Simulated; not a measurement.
**Single-point calculation of YGa**

- system: YGa (Cmcm, 4 atoms in the cell)
- method: DFT PBEsol, scalar-relativistic, plane waves, PAW, no spin polarisation

Figures and captions count atoms from 1; the log counts them from 0 in places.

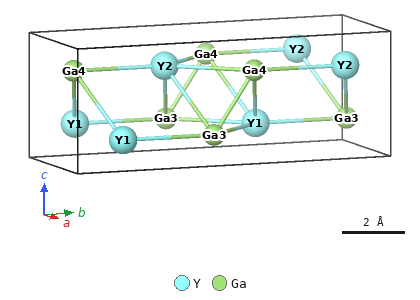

The structure as given in the input (ball-and-stick view of the cell 2 times as large as that of the calculation, set on its symmetry axes, seen slightly off an axis; atoms are numbered from 1 in the order of the input). An atom can appear more than once, as a periodic image. Near neighbours in the periodic cell (some may lie outside the picture): Y has 7 Ga at 3.07 to 3.21 Å; Ga has 2 Ga at 2.50 Å and 7 Y at 3.07 to 3.21 Å.

Input file
```yaml
crystal:
  lattice:
    - [2.0904336119, -5.5240455728, 0.0]
    - [2.0904336119, 5.5240455728, 0.0]
    - [0.0, 0.0, 4.1196605179]
  atoms:
    - { symbol: "Y", position: [0.85475, 0.14525, 0.25] }
    - { symbol: "Y", position: [0.14525, 0.85475, 0.75] }
    - { symbol: Ga, position: [0.564, 0.436, 0.25] }
    - { symbol: Ga, position: [0.436, 0.564, 0.75] }
basis:
  ecutwfc: 420
  ecutrho_ratio: 4
kpoints:
  mp_grid: { grid: [10, 10, 8] }
hamiltonian:
  xc: pbesol
scf:
  occupations: { method: gaussian, width: 0.05 }
output:
  forces: true
  stress: true
  eigenvalues: true
```

Machine: 4 threads of Arm Neoverse V1, 24 GiB of memory available, shared host.

Run as:
```bash
dft run input.yaml --threads 4 --pin off --max-ram 9216MiB --backend cpu --events-out ev --progress --plain --runs-dir out
```

Log
```
Engine: dft, aarch64-unknown-linux-gnu
Pseudopotentials: kind: paw
Pseudopotential: Y, paw, valence charge 11, recommended cutoff 420 eV (normal), Y.paw
Pseudopotential: Ga, paw, valence charge 13, recommended cutoff 420 eV (normal), Ga.paw
Functional definition: PBEsol
  exchange = pbesol_x
  correlation = pbesol_c
Crystal: 4 atoms, lattice volume = 95.145 Å³
Basis set: ecut = 420 eV, 1829 PW (Γ), exchange–correlation on 80×80×60 points (8 copies of the dense FFT grid, shifted against one another)
Bands: 29, of which v1, the nominal top of the filled ones, is band 24 counted from 1 (23 counted from 0)
Symmetry: 8 space group operations
Space group: Cmcm (ITA 63), of the structure as read, at distance tolerance 4.6e-5 Å
k-points: 155 of 800
Non-local potential: Y, projectors of the file, l = 0: 3, l = 1: 2, l = 2: 2, l = 3: 1
Non-local potential: Ga, projectors of the file, l = 0: 2, l = 1: 2, l = 2: 3, l = 3: 1
PAW form: soft (Blöchl's): semilocal exchange-correlation on the pseudo side does not see the compensation charge
PAW frozen core: Y, regenerated for the run's functional, and the local potential with it (the file was generated under x = pbe(κ = 0.804, μ = 0.2195149727645171), c = pbe(β = 0.06672455060314922))
PAW frozen core: Ga, regenerated for the run's functional, and the local potential with it (the file was generated under x = pbe(κ = 0.804, μ = 0.2195149727645171), c = pbe(β = 0.06672455060314922))
PAW one-centre angular grid: Y, 590 points (default); XC on 64 Gauss nodes
PAW one-centre angular grid: Ga, 590 points (default); XC on 64 Gauss nodes
Initial density: superposition of atomic densities (neutral atoms: chi_scale 0, normalization atom), corrected by the library's trained network
Initial wavefunctions: pseudopotential atomic-orbital guess
Functional: x = pbesol(κ = 0.804, μ = 0.12345679012345678), c = pbesol(β = 0.046)
SCF iter   1: F=—  HF=-15079.234850 eV  |F-HF|=—  |Δ(HF+E_count)|=         —  Δρ=3.62e-3  dr2=4.01e-2  ethr=1.77e-3  ⟨swp⟩=5.9  Hψ=17868  notcnv=0
preconditioner: auto → Kerker (q_TF=auto, 2.434 Å⁻¹)  [metal: Δε(μ)=0.010 eV  Ē_g=15.346 eV  σ=0.050 eV  W_gap=0.11  n_scr=26 (ndim 8)  ℏωp=25.3 eV  f_vac=0.000  D(μ)=3.39/eV (n_scr^D=26)]
SCF iter   2: F=—  HF=-15079.229162 eV  |F-HF|=—  |Δ(HF+E_count)|=   5.69e-3  Δρ=2.17e-3  dr2=1.68e-2  ethr=8.35e-5  ⟨swp⟩=1.5  Hψ=5952  notcnv=0
SCF iter   3: F=—  HF=-15079.225902 eV  |F-HF|=—  |Δ(HF+E_count)|=   3.26e-3  Δρ=4.85e-4  dr2=1.50e-4  ethr=3.49e-5  ⟨swp⟩=2.0  Hψ=5265  notcnv=0
SCF iter   4: F=—  HF=-15079.225918 eV  |F-HF|=—  |Δ(HF+E_count)|=   1.62e-5  Δρ=2.80e-4  dr2=5.99e-5  ethr=3.13e-7  ⟨swp⟩=2.0  Hψ=6876  notcnv=0
SCF iter   5: F=—  HF=-15079.225851 eV  |F-HF|=—  |Δ(HF+E_count)|=   6.77e-5  Δρ=9.19e-5  dr2=1.13e-5  ethr=1.25e-7  ⟨swp⟩=2.0  Hψ=6831  notcnv=0  defer=9
SCF iter   6: F=—  HF=-15079.225842 eV  |F-HF|=—  |Δ(HF+E_count)|=   9.12e-6  Δρ=1.81e-5  dr2=3.67e-7  ethr=2.36e-8  ⟨swp⟩=2.0  Hψ=5313  notcnv=0  defer=11
SCF iter   7: F=-15079.225842 eV  HF=-15079.225842 eV  |F-HF|=1.85e-8  |Δ(HF+E_count)|=   6.21e-8  Δρ=3.73e-6  dr2=1.34e-8  ethr=2.08e-10  ⟨swp⟩=7.3  Hψ=19335  notcnv=0
SCF 1 converged in 7 iterations: F = -15079.225842 eV  dr2 = 1.34e-8
  greatest PAW one-centre occupation: 0.994 electrons in one spin orbital (limit 2), on the Ga atom at site 3 (counted from 0), in its partial waves of l = 2
```

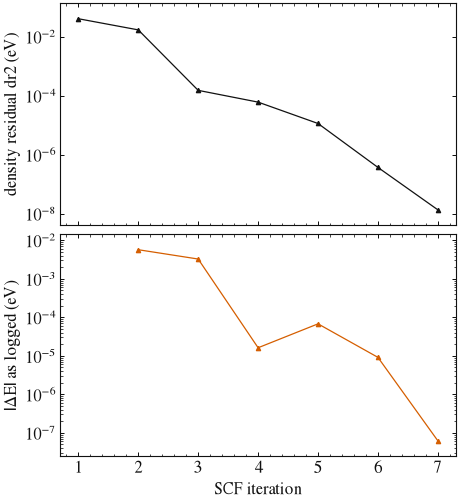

Convergence of the self-consistent field: density residual dr2 and size of the energy change against the SCF iteration. The residual falls at every step.

```
SCF converged after 7 iterations
Free energy (F): -15079.225842 eV
Harris-Foulkes:  -15079.225842 eV  (|F-HF|=1.85e-8)
Internal energy: -15079.221149 eV  (E = F + TS)
E sigma→0 (E₀):  -15079.223495 eV
Entropy (-TS):   -0.004693 eV (-1.173 meV/atom)
Fermi energy:    9.985476 eV
--- Per-component energies (eV) ---
  E_band       = -274.054034
  E_kinetic    = 842.490042
  E_local      = -5263.022131  (includes V_loc(G=0)·N_el)
  E_nonlocal   = 948.232307
  E_hartree    = 2317.322656
  E_xc         = -482.832694
  E_vxc        = -515.488027  (∫ρ·V_xc dr)
  E_paw        = -9439.472458  (= ΣΔE_a)
  E_vpaw       = -920.916567  (= ΣTr[D̂ρ^β])
  E_aug_tail   = -0.000212  (compensation charges beyond the density's cutoff)
  E_ewald      = -4003.962160
  E_core_change = 2.023501  (= ΣΔE_core)
  E_smearing   = -0.004693  (= −TS)
  E_closure    = -0.000000  (closes the sum)
  Σ components = -15079.225842   (vs F -15079.225842, Δ=0.00e0)
--- Forces (eV/Å), atoms counted from 1 ---
  atom   1  Y      0.00000000    -0.16618549    -0.00000000
  atom   2  Y      0.00000000     0.16618549     0.00000000
  atom   3  Ga     0.00000000    -0.76351976    -0.00000000
  atom   4  Ga     0.00000000     0.76351976     0.00000000
  max |Σ_I F_I| component: 0.00e0 eV/Å
--- Stress (GPa, compression-positive) ---
       -1.297970      -0.000000      -0.000000
       -0.000000      -2.275933       0.000000
       -0.000000       0.000000      -2.132456
  P = ⅓ Tr σ = -1.9021 GPa (-19.021 kbar)
--- Band table (eV; the first three rows and the last of 155) ---
  k-point 0: bands = ["-32.4340", "-32.3977", "-12.5821", "-12.4714", "-12.4533", "-12.3919", "-12.3310", "-12.3198", "-4.3139", "-4.2070", "-4.2006", "-4.1749", "-4.0716", "-3.9816", "-3.9426", "-3.9296", "-3.9264", "-3.8554", "1.3875", "5.7681", "8.4073", "9.4470", "9.5246", "9.7094", "10.9334", "11.7627", "11.9012", "12.6793", "13.3589"]
  k-point 1: bands = ["-32.4321", "-32.3986", "-12.5720", "-12.4675", "-12.4624", "-12.3940", "-12.3378", "-12.3376", "-4.3273", "-4.2042", "-4.1750", "-4.1709", "-4.0802", "-3.9795", "-3.9517", "-3.9385", "-3.9280", "-3.8411", "1.5376", "5.8069", "8.4798", "8.5259", "9.4807", "10.2366", "10.8025", "11.3896", "11.8933", "12.8182", "13.3752"]
  k-point 2: bands = ["-32.4269", "-32.4012", "-12.5442", "-12.4823", "-12.4567", "-12.4004", "-12.3814", "-12.3586", "-4.3376", "-4.2196", "-4.1609", "-4.1150", "-4.0990", "-3.9907", "-3.9725", "-3.9329", "-3.9210", "-3.8301", "1.9803", "5.6208", "7.6512", "8.8438", "9.4100", "10.3080", "10.3537", "10.6813", "12.1913", "13.1867", "13.3743"]
  k-point 154: bands = ["-32.4122", "-32.4122", "-12.5889", "-12.5889", "-12.4253", "-12.4253", "-12.3345", "-12.3345", "-4.2920", "-4.2920", "-4.1376", "-4.1376", "-4.0352", "-4.0352", "-3.9453", "-3.9453", "-3.8677", "-3.8677", "3.9210", "3.9210", "7.3630", "7.3630", "10.2451", "10.2451", "10.8829", "10.8829", "12.1395", "12.1395", "12.7053"]
```

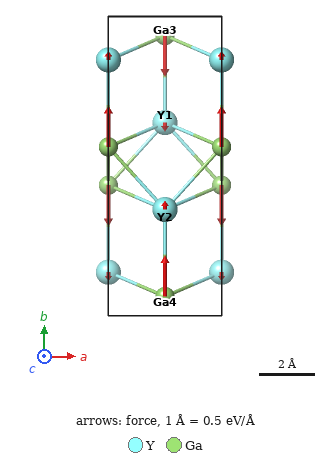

Forces on the atoms as red arrows (ball-and-stick view of the cell 2 times as large as that of the calculation, set on its symmetry axes, along the c axis; atoms are numbered from 1 in the order of the input). The largest act on Ga3, Ga4 (0.76 eV/Å). The geometry is not a stationary point of this energy.

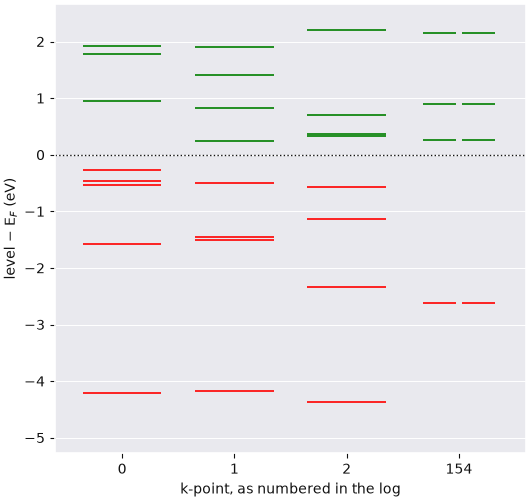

Kohn–Sham levels near the Fermi level (dotted) at the few k-points that the log prints; levels within 0.02 eV of each other stand side by side. The system is metallic on the full mesh.

Summary

```tsv
quantity	value
outcome	converged
space group (tolerance 0.01 Å)	Cmcm (63)
electrons treated	48
free energy	−15079.2258 eV
Fermi energy	9.985 eV
gap on the k-point mesh	none (metallic)
pressure	−1.90 GPa
largest force (length of the vector)	0.764 eV/Å
wall time	7.2 s (CPU time 28 s)
peak memory	0.62 GiB
```
